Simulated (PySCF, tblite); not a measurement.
# C4H14B2NP: geometry, infrared bands and NMR shifts

Aim: predict the infrared bands and NMR shifts of C4H14B2NP (`CBNCB(P)CC`).

Computed with tblite 0.8.0 and PySCF 2.14.0, with density-fitted response routines of our own, on a single molecule in the gas phase. Atoms are numbered from 0 throughout.

## (1) The molecule as given

22 atoms, charge 0, multiplicity 1; geometry from: force field or distance geometry start.

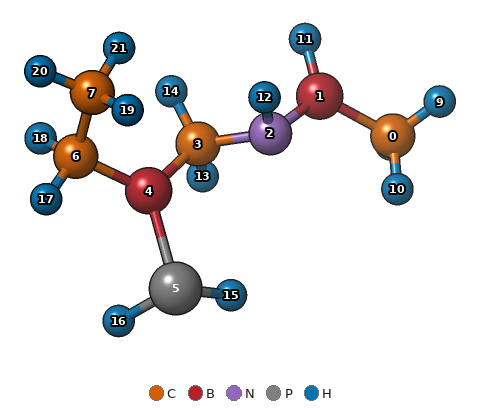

The starting geometry (carbon orange, boron red, nitrogen purple, phosphorus grey, hydrogen blue), atoms numbered.

## (2) Geometry optimisation with GFN2-xTB

What the job is given:

```
{"job": {"kind": "relax", "xc": "GFN2-xTB", "basis": "xTB"}, "charge": 0, "multiplicity": 1}
C      3.721100     0.481800    -0.044200
B      2.300100     0.937900    -0.631100
N      1.026900     0.523200     0.098900
C      0.180200    -0.268900    -0.807500
B     -1.086400    -0.831500     0.008500
P     -0.836300    -2.042400     1.484100
C     -2.564800    -0.406900    -0.432800
C     -2.802000     1.084800    -0.206100
H      4.248000    -0.131000    -0.799800
H      4.313200     1.382700     0.197900
H      3.566300    -0.117500     0.877300
H      2.253200     1.580800    -1.605900
H      0.503600     1.414900     0.329300
H      0.748400    -1.158900    -1.181800
H     -0.167700     0.340100    -1.663700
H      0.564100    -2.303500     1.203600
H     -1.327600    -3.187800     0.754200
H     -3.300200    -0.993200     0.172400
H     -2.717200    -0.657400    -1.494300
H     -2.655900     1.346800     0.865100
H     -3.855600     1.335600    -0.490000
H     -2.121900     1.689700    -0.836300
```

On the command line:

```sh
$ OMP_NUM_THREADS=1 python probes_run.py task.json out
```

One launch serves the whole session: the jobs run in the order shown.

Output:

```text
step      E/eV     max force
  0    -640.82527    1.813
  1    -641.01678    0.752
  2    -641.10463    0.570
  3    -641.12617    0.351
  4    -641.14038    0.256
  5    -641.14579    0.217
  6    -641.15541    0.223
  7    -641.16189    0.229
  8    -641.16975    0.217
  9    -641.17728    0.248
 10    -641.18638    0.279
 11    -641.19881    0.321
 12    -641.21978    0.713
 13    -641.25095    1.472
 14    -641.30651    1.311
 15    -641.39101    1.947
 16    -641.31488    3.527
 17    -641.39788    2.042
 18    -641.53749    1.801
 19    -641.62120    0.739
 20    -641.66930    0.522
 21    -641.74077    0.480
 22    -641.77594    0.447
 23    -641.81277    0.391
 24    -641.85413    0.563
 25    -641.89523    0.711
 26    -641.93440    0.719
 27    -641.98646    0.559
 28    -642.05077    0.606
 29    -642.11516    0.720
 30    -642.16126    0.833
 31    -642.20571    0.841
 32    -642.24314    0.457
 33    -642.27521    0.472
 34    -642.29799    0.349
 35    -642.31458    0.555
 36    -642.32889    0.323
 37    -642.34157    0.229
 38    -642.35314    0.185
 39    -642.36162    0.192
 40    -642.36985    0.203
 41    -642.37677    0.155
 42    -642.38194    0.190
 43    -642.38538    0.156
 44    -642.38804    0.102
 45    -642.39062    0.154
 46    -642.39320    0.152
 47    -642.39543    0.143
 48    -642.39712    0.106
 49    -642.39857    0.114
 50    -642.40020    0.106
 51    -642.40212    0.114
 52    -642.40355    0.080
 53    -642.40435    0.052
 54    -642.40489    0.057
 55    -642.40550    0.067
 56    -642.40619    0.072
 57    -642.40691    0.070
 58    -642.40764    0.065
 59    -642.40845    0.060
 60    -642.40928    0.062
 61    -642.40997    0.060
 62    -642.41043    0.051
 63    -642.41083    0.046
 64    -642.41131    0.063
 65    -642.41184    0.062
 66    -642.41230    0.043
 67    -642.41264    0.035
 68    -642.41292    0.043
 69    -642.41323    0.052
 70    -642.41353    0.044
 71    -642.41374    0.029
 72    -642.41387    0.032
 73    -642.41399    0.030
 74    -642.41414    0.032
 75    -642.41433    0.029
 76    -642.41453    0.033
 77    -642.41472    0.028
 78    -642.41492    0.035
 79    -642.41511    0.030
 80    -642.41532    0.027
 81    -642.41552    0.030
 82    -642.41572    0.041
 83    -642.41593    0.044
 84    -642.41614    0.032
 85    -642.41635    0.034
 86    -642.41659    0.036
 87    -642.41682    0.036
 88    -642.41700    0.026
 89    -642.41714    0.023
 90    -642.41725    0.030
 91    -642.41739    0.039
 92    -642.41755    0.036
 93    -642.41770    0.023
 94    -642.41784    0.026
 95    -642.41800    0.033
 96    -642.41826    0.056
 97    -642.41871    0.077
 98    -642.41938    0.084
 99    -642.42017    0.067
100    -642.42100    0.069
101    -642.42208    0.074
102    -642.42368    0.097
103    -642.42575    0.110
104    -642.42783    0.120
105    -642.42344    0.249
106    -642.42998    0.078
107    -642.43082    0.057
108    -642.43247    0.128
109    -642.43367    0.087
110    -642.43440    0.046
111    -642.43563    0.055
112    -642.43625    0.053
113    -642.43705    0.050
114    -642.43780    0.051
115    -642.43852    0.057
116    -642.43904    0.048
117    -642.43962    0.050
118    -642.44035    0.061
119    -642.44134    0.087
120    -642.44231    0.085
121    -642.44351    0.074
122    -642.44479    0.079
123    -642.44685    0.111
124    -642.44895    0.142
125    -642.45194    0.124
126    -642.45351    0.178
127    -642.45515    0.118
128    -642.45710    0.106
129    -642.45892    0.092
130    -642.46204    0.107
131    -642.46392    0.107
132    -642.46531    0.074
133    -642.46667    0.085
134    -642.46795    0.129
135    -642.46893    0.070
136    -642.46982    0.067
137    -642.47054    0.055
138    -642.47124    0.052
139    -642.47207    0.075
140    -642.47291    0.068
141    -642.47377    0.075
142    -642.47474    0.071
143    -642.47575    0.067
144    -642.47665    0.073
145    -642.47738    0.050
146    -642.47804    0.047
147    -642.47866    0.063
148    -642.47924    0.067
149    -642.47978    0.065
150    -642.48027    0.053
151    -642.48068    0.047
152    -642.48099    0.039
153    -642.48132    0.043
154    -642.48163    0.041
155    -642.48203    0.039
156    -642.48254    0.046
157    -642.48324    0.055
158    -642.48412    0.064
159    -642.48510    0.067
160    -642.48603    0.051
161    -642.48672    0.057
162    -642.48726    0.055
163    -642.48764    0.055
164    -642.48801    0.041
165    -642.48835    0.042
166    -642.48881    0.040
167    -642.48927    0.043
168    -642.48970    0.052
169    -642.49002    0.040
170    -642.49032    0.040
171    -642.49059    0.037
172    -642.49084    0.034
173    -642.49106    0.037
174    -642.49127    0.034
175    -642.49148    0.026
176    -642.49168    0.025
177    -642.49182    0.021
178    -642.49190    0.021
179    -642.49196    0.022
180    -642.49203    0.021
181    -642.49212    0.019
182    -642.49221    0.018
183    -642.49230    0.017
184    -642.49241    0.020
185    -642.49256    0.025
186    -642.49278    0.029
187    -642.49312    0.038
188    -642.49366    0.055
189    -642.49446    0.065
190    -642.49544    0.071
191    -642.49599    0.168
192    -642.49733    0.061
193    -642.49809    0.061
194    -642.49895    0.077
195    -642.49930    0.056
196    -642.49989    0.042
197    -642.50039    0.039
198    -642.50098    0.047
199    -642.50150    0.058
200    -642.50185    0.108
201    -642.50253    0.053
202    -642.50300    0.035
203    -642.50361    0.051
204    -642.50414    0.071
205    -642.50468    0.041
206    -642.50517    0.047
207    -642.50566    0.054
208    -642.50587    0.101
209    -642.50665    0.055
210    -642.50752    0.052
211    -642.50784    0.169
212    -642.50880    0.084
213    -642.50940    0.045
214    -642.50990    0.128
215    -642.51046    0.055
216    -642.51105    0.052
217    -642.51150    0.057
218    -642.51177    0.052
219    -642.51203    0.035
220    -642.51224    0.034
221    -642.51243    0.025
222    -642.51259    0.021
223    -642.51277    0.024
224    -642.51294    0.026
225    -642.51311    0.032
226    -642.51330    0.029
227    -642.51345    0.024
228    -642.51354    0.024
229    -642.51365    0.024
230    -642.51378    0.024
231    -642.51392    0.023
232    -642.51404    0.020
233    -642.51414    0.022
234    -642.51423    0.024
235    -642.51432    0.020
236    -642.51442    0.023
237    -642.51448    0.023
238    -642.51458    0.023
239    -642.51470    0.024
240    -642.51481    0.024
241    -642.51490    0.027
242    -642.51501    0.029
243    -642.51516    0.037
244    -642.51538    0.039
245    -642.51561    0.032
246    -642.51576    0.021
247    -642.51584    0.020
248    -642.51589    0.018
249    -642.51593    0.012
250    -642.51596    0.008
```

Step by step: (not every step is listed)

```
step  energy from step 0 (eV)  largest force (eV/Å)
   0                   0.0000                1.8128
   1                  -0.1915                0.7518
   2                  -0.2794                0.5696
   3                  -0.3009                0.3509
   4                  -0.3151                0.2559
   5                  -0.3205                0.2168
   6                  -0.3301                0.2231
   7                  -0.3366                0.2293
   8                  -0.3445                0.2171
  31                  -1.3804                0.8412
  54                  -1.5796                0.0570
  77                  -1.5894                0.0280
 100                  -1.5957                0.0692
 123                  -1.6216                0.1108
 146                  -1.6528                0.0470
 169                  -1.6647                0.0403
 192                  -1.6721                0.0613
 215                  -1.6852                0.0553
 238                  -1.6893                0.0231
 245                  -1.6903                0.0320
 246                  -1.6905                0.0209
 247                  -1.6906                0.0202
 248                  -1.6906                0.0185
 249                  -1.6907                0.0123
 250                  -1.6907                0.0082
```

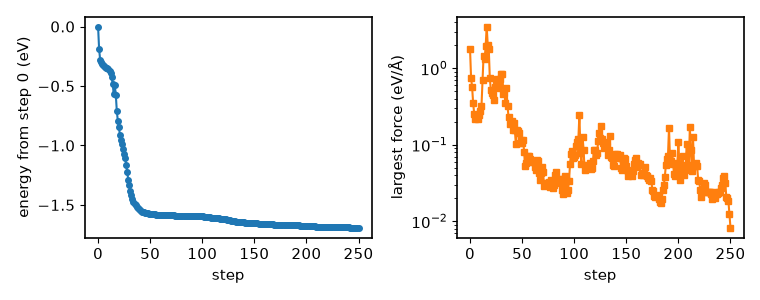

Energy and force, step by step.

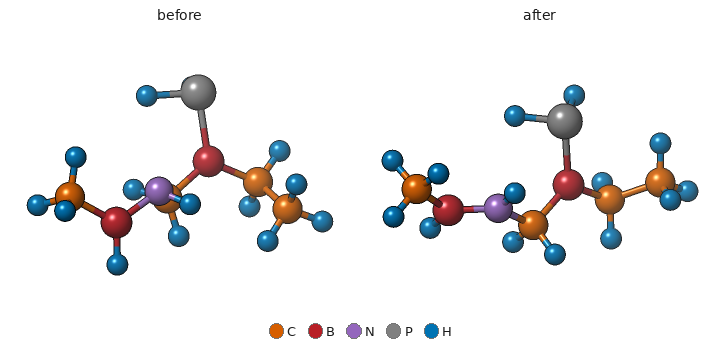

Before and after, at one scale.

Close pairs (by a distance rule), those that changed most:

```csv
bond,before (Å),after (Å),change (Å)
B1–N2,1.525,1.378,-0.147
P5–H15,1.452,1.381,-0.071
P5–H16,1.444,1.383,-0.061
N2–H12,1.059,1.012,-0.047
B4–P5,1.925,1.886,-0.040
C7–H20,1.120,1.088,-0.032
C3–H13,1.120,1.095,-0.025
C3–B4,1.608,1.585,-0.023
```

The final coordinates are the input of the step that follows.

## (3) Infrared spectrum with GFN2-xTB

What the job is given:

```
{"job": {"kind": "ir", "xc": "GFN2-xTB", "basis": "xTB"}, "charge": 0, "multiplicity": 1}
C      3.940017     0.193860     0.093460
B      2.642892     0.055556    -0.808223
N      1.441720     0.571906    -0.372083
C      0.148571     0.529304    -1.037955
B     -1.008978    -0.200493    -0.237823
P     -0.650183    -0.844104     1.497749
C     -2.475630    -0.239297    -0.835973
C     -3.530619     0.288604     0.146030
H      4.356592    -0.783064     0.334331
H      4.725710     0.735753    -0.431108
H      3.755871     0.711478     1.033067
H      2.678193    -0.482369    -1.852865
H      1.383137     1.036178     0.525431
H      0.292219     0.047900    -2.011198
H     -0.166772     1.558832    -1.271096
H      0.544003    -1.481265     1.221851
H     -1.422792    -1.990844     1.474413
H     -2.737540    -1.274901    -1.078012
H     -2.555630     0.320052    -1.771509
H     -3.491579    -0.266104     1.082743
H     -4.531381     0.194482    -0.270560
H     -3.348231     1.337922     0.367107
```

Output:

```text
mode    cm-1     km/mol
  1      23.6      0.12
  2      44.1      1.08
  3      61.0      0.80
  4      86.5      0.22
  5     113.7      7.60
  6     148.3      1.16
  7     181.8      0.85
  8     189.6      0.70
  9     235.1      1.09
 10     245.4     10.53
 11     276.4      1.30
 12     340.9      5.06
 13     426.2     12.62
 14     444.9      2.03
 15     532.7     15.14
 16     609.5     42.46
 17     617.8     56.89
 18     717.4      7.53
 19     744.3      8.79
 20     782.3     11.69
 21     789.9     59.28
 22     809.7     17.21
 23     884.1     88.10
 24     930.5     64.51
 25     978.3     29.17
 26     995.7     10.68
 27    1013.7     18.23
 28    1046.0     31.45
 29    1078.0     64.17
 30    1086.1     11.26
 31    1107.6     65.02
 32    1130.9     20.22
 33    1168.1     70.27
 34    1228.3      4.85
 35    1268.2      5.98
 36    1302.8     16.58
 37    1317.0     32.73
 38    1397.4     20.65
 39    1411.0      0.75
 40    1437.8     19.84
 41    1483.9    229.15
 42    1487.3      5.44
 43    1498.7      3.92
 44    1504.4      0.21
 45    1506.6      2.05
 46    1518.4     25.42
 47    2314.7     92.61
 48    2401.6    141.90
 49    2586.2    173.50
 50    2846.3     52.04
 51    2935.2     32.46
 52    2944.8     19.72
 53    2969.8     41.93
 54    3007.6     46.72
 55    3011.3     57.77
 56    3017.2     71.77
 57    3023.0     50.60
 58    3025.0     23.46
 59    3034.2     30.04
 60    3396.2      6.40
```

Which atoms move in the most intense modes:

```
cm⁻¹  km/mol                                   atoms
 884    88.1     B1 24 %, H11 20 %, H9 19 %, H8 18 %
1108    65.0     B4 21 %, C3 21 %, N2 17 %, H13 13 %
1168    70.3  H13 31 %, H14 28 %, H12 12 %, H11 10 %
1484   229.2              N2 36 %, B1 25 %, H12 10 %
2315    92.6                      H16 57 %, H15 40 %
2402   141.9                      H15 57 %, H16 40 %
2586   173.5                                H11 92 %
3017    71.8              H10 61 %, H8 15 %, H9 15 %
```

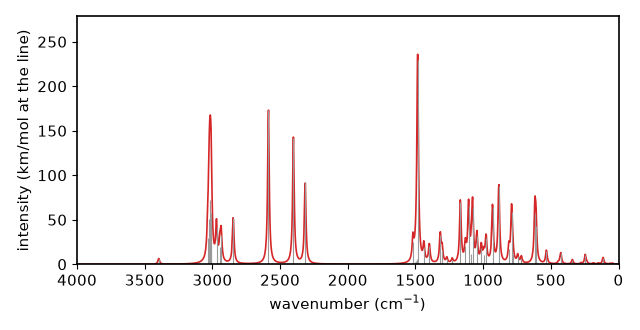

The infrared spectrum from these modes, unscaled. Lines are broadened to a width of 14 cm⁻¹ (Lorentzian).

## (4) NMR shieldings: PBE0/pcSseg-1

Same as in step 3 but for these lines:

```diff
@@ -1,2 +1,2 @@
-{"job": {"kind": "ir", "xc": "GFN2-xTB", "basis": "xTB"}, "charge": 0, "multiplicity": 1}
+{"job": {"kind": "nmr", "xc": "PBE0", "basis": "pcSseg-1"}, "charge": 0, "multiplicity": 1}
 C      3.940017     0.193860     0.093460
```

Method: GIAO PBE0/pcSseg-1 NMR shielding, non-relativistic, gas phase.

Output:

```text
coarse grid: 17888 points
cycle   1  E = -606.0724803566  dE =  5.834e-01  |g| = 5.124e-01  |ddm| = 3.935e+00
cycle   2  E = -606.0672347636  dE =  5.246e-03  |g| = 5.454e-01  |ddm| = 9.719e-01
cycle   3  E = -606.1448496674  dE = -7.761e-02  |g| = 5.444e-02  |ddm| = 5.150e-01
cycle   4  E = -606.1453875072  dE = -5.378e-04  |g| = 3.000e-02  |ddm| = 7.172e-02
cycle   5  E = -606.1455822819  dE = -1.948e-04  |g| = 7.705e-03  |ddm| = 2.472e-02
cycle   6  E = -606.1455949610  dE = -1.268e-05  |g| = 2.150e-03  |ddm| = 8.125e-03
cycle   7  E = -606.1455960163  dE = -1.055e-06  |g| = 4.454e-04  |ddm| = 2.435e-03
final grid: 165376 points
cycle   8  E = -606.1875579883  dE = -5.379e-05  |g| = 9.469e-03  |ddm| = 3.729e-02
cycle   9  E = -606.1875494017  dE =  8.587e-06  |g| = 1.116e-02  |ddm| = 1.766e-02
cycle  10  E = -606.1875809134  dE = -3.151e-05  |g| = 1.133e-03  |ddm| = 1.021e-02
cycle  11  E = -606.1875812182  dE = -3.048e-07  |g| = 2.556e-04  |ddm| = 1.075e-03
cycle  12  E = -606.1875812313  dE = -1.316e-08  |g| = 7.595e-05  |ddm| = 2.536e-04
cycle  13  E = -606.1875812328  dE = -1.503e-09  |g| = 2.245e-05  |ddm| = 1.060e-04
cycle  14  E = -606.1875812330  dE = -1.310e-10  |g| = 4.410e-06  |ddm| = 2.581e-05
converged SCF energy = -606.1875812330

GIAO shielding tensors (ppm)
atom      isotropic    diamagn.    paramagn.     s11        s22        s33       span
  0 C      180.523     251.596     -71.074    169.345    179.365    192.858     23.514
  1 B       60.854     196.002    -135.148     21.126     50.361    111.076     89.951
  2 N      124.107     324.593    -200.486     17.118    164.558    190.645    173.528
  3 C      128.823     250.381    -121.557    111.628    118.279    156.563     44.935
  4 B       -1.614     194.636    -196.251    -78.542    -38.977    112.675    191.216
  5 P      528.225     970.644    -442.419    461.798    516.985    605.891    144.093
  6 C      162.450     253.040     -90.590    141.708    168.483    177.159     35.452
  7 C      172.978     246.071     -73.093    157.365    177.921    183.649     26.284
  8 H       31.204      29.511       1.693     27.885     28.570     37.157      9.271
  9 H       31.234      27.517       3.718     27.823     28.033     37.847     10.024
 10 H       31.674      31.971      -0.296     27.835     31.193     35.995      8.160
 11 H       26.783      32.481      -5.698     24.984     26.593     28.772      3.788
 12 H       27.387      36.211      -8.825     23.298     28.851     30.010      6.712
 13 H       28.003      32.864      -4.862     23.656     29.155     31.197      7.541
 14 H       27.996      31.715      -3.719     22.692     28.122     33.174     10.481
 15 H       28.876      33.063      -4.187     22.684     28.726     35.220     12.536
 16 H       29.311      32.085      -2.774     24.208     27.728     35.998     11.790
 17 H       30.331      31.897      -1.565     27.077     28.161     35.757      8.680
 18 H       30.192      32.601      -2.410     26.089     29.772     34.714      8.625
 19 H       30.584      29.760       0.824     25.429     31.074     35.249      9.820
 20 H       30.278      26.537       3.741     25.450     27.613     37.772     12.322
 21 H       30.864      29.927       0.937     26.967     28.967     36.658      9.691
```

Wall time 45 s (1 thread of Arm Neoverse V1, shared host); peak memory 1 GiB.

The references, computed at this level on geometries of the same kind, shield at (ppm): 1H TMS 31.72, 13C TMS 186.9, 15N NH3 267.7, 31P H3PO4 318.4, 11B BF3·OEt2 100.1. Their shielding less the atom's gives the shift. The references are single molecules in the gas phase, so shifts against H2O, NH3, PH3, H3PO4 or CFCl3 are not on the usual liquid scales and can be off by tens of ppm. Atoms listed in one row are averaged.

| atoms | environment | σ (ppm) | δ (ppm) | δ scaled to CDCl3 |
| --- | --- | --- | --- | --- |
| C3 | sp3 CH2 bonded to B and N | 128.8 | 58.1 | 54.8 |
| C6 | sp3 CH2 bonded to B | 162.4 | 24.5 | 22.0 |
| C7 | methyl carbon | 173.0 | 13.9 | 11.7 |
| C0 | methyl carbon bonded to B | 180.5 | 6.4 | 4.3 |
| H11 | hydrogen on a boron bonded to C, N | 26.78 | 4.93 | – |
| H12 | hydrogen on a nitrogen bonded to C, B | 27.39 | 4.33 | – |
| H13, H14 | hydrogen on an sp3 CH2 bonded to B and N | 28.00 | 3.72 | 3.61 |
| H15, H16 | hydrogen on a phosphorus bonded to B | 29.09 | 2.62 | – |
| H17, H18 | hydrogen on an sp3 CH2 bonded to B | 30.26 | 1.46 | 1.48 |
| H19, H20, H21 | hydrogen on a methyl carbon | 30.58 | 1.14 | 1.18 |
| H8, H9, H10 | hydrogen on a methyl carbon bonded to B | 31.37 | 0.35 | 0.43 |
| B4 | boron bonded to 2 C, P | -1.6 | 101.7 | – |
| B1 | boron bonded to C, N, H | 60.9 | 39.2 | – |
| N2 | nitrogen bonded to C, B, H | 124.1 | 143.6 | – |
| P5 | phosphorus bonded to B, 2 H | 528.2 | -209.8 | – |

The scaled column applies a straight-line fit of computed shieldings to shifts measured in CDCl3 (root-mean-square error 0.16 ppm for H, 1.9 ppm for C).

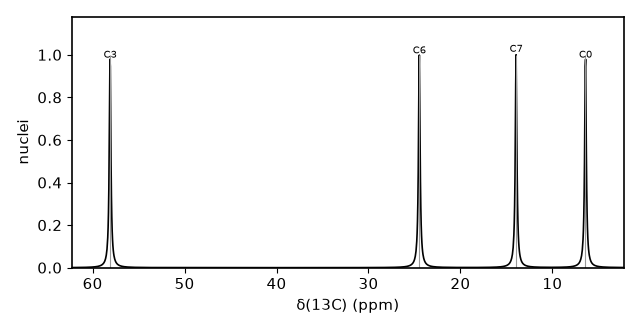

13C lines at the computed shifts, without couplings. Lines are broadened to a width of 0.21 ppm (Lorentzian).

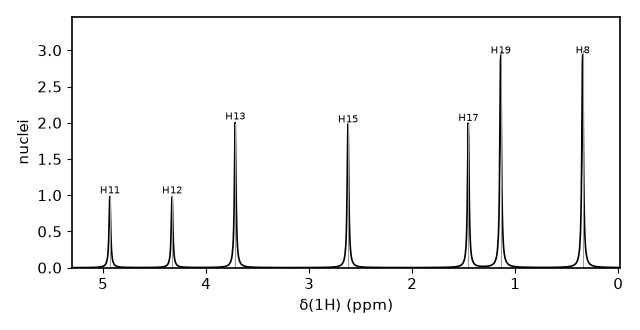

1H lines at the computed shifts, without couplings. Lines are broadened to a width of 0.02 ppm (Lorentzian).

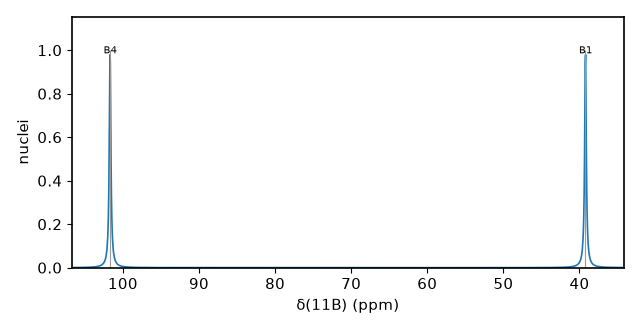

11B lines at the computed shifts, without couplings. Lines are broadened to a width of 0.25 ppm (Lorentzian).

The run also stored atomic charges by several schemes (e):

| atoms | Mulliken | IAO | Hirshfeld | ESP fit |
| --- | --- | --- | --- | --- |
| C0 | -0.53 | -0.57 | -0.20 | -0.66 |
| B1 | 0.28 | 0.11 | 0.12 | 0.41 |
| N2 | -0.52 | -0.35 | -0.16 | -0.53 |
| C3 | -0.17 | -0.28 | -0.09 | -0.18 |
| B4 | 0.27 | 0.11 | 0.14 | 0.14 |
| P5 | -0.11 | 0.07 | 0.01 | -0.41 |
| C6 | -0.47 | -0.39 | -0.14 | 0.27 |
| C7 | -0.29 | -0.40 | -0.11 | -0.34 |

ESP fit charges:

C0 -0.66; B1 0.41; N2 -0.53; C3 -0.18; B4 0.14; P5 -0.41; C6 0.27; C7 -0.34; H8 0.15; H9 0.15; H10 0.13; H11 -0.12; H12 0.37; H13 0.10; H14 0.12; H15 0.15; H16 0.13; H17 -0.05; H18 -0.07; H19 0.10; H20 0.07; H21 0.09

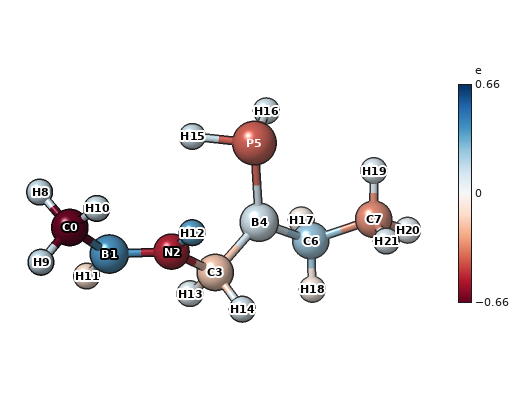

ESP fit charges, as colours on the atoms.

Mayer bond orders: C0–B1 1.02, B1–N2 1.36, N2–C3 0.92, C3–B4 1.01, B4–P5 1.18, B4–C6 0.99, C6–C7 1.06.

## (5) Results

```
                                                              quantity                                         value
                             strongest single infrared mode (GFN2-xTB)                         1484 cm⁻¹, 229 km/mol
                                          zero-point energy (GFN2-xTB)                                112.5 kcal/mol
                                13C shifts against TMS (PBE0/pcSseg-1)                     58.1, 24.5, 13.9, 6.4 ppm
1H shifts against TMS (PBE0/pcSseg-1, means over atoms taken as alike)  4.93, 4.33, 3.72, 2.62, 1.46, 1.14, 0.35 ppm
                           11B shifts against BF3·OEt2 (PBE0/pcSseg-1)                               101.7, 39.2 ppm
                                15N shifts against NH3 (PBE0/pcSseg-1)                                     143.6 ppm
                              31P shifts against H3PO4 (PBE0/pcSseg-1)                                    -209.8 ppm
```

What this shows: Relaxing lowered the energy by 1.691 eV in 250 steps; the close pair that moved most is B1–N2, from 1.525 to 1.378 Å. All 60 modes are real, so the xTB geometry is a minimum. Unscaled tight-binding wavenumbers are off by several per cent, some by more. Its intensities can rank the bands wrongly. C3 (sp3 CH2 bonded to B and N) lies farthest downfield among carbon, at 58.1 ppm; deshielded by the electronegative neighbour. At PBE0/pcSseg-1: The largest span, 191 ppm, is at B4, where the paramagnetic term is -196 ppm.
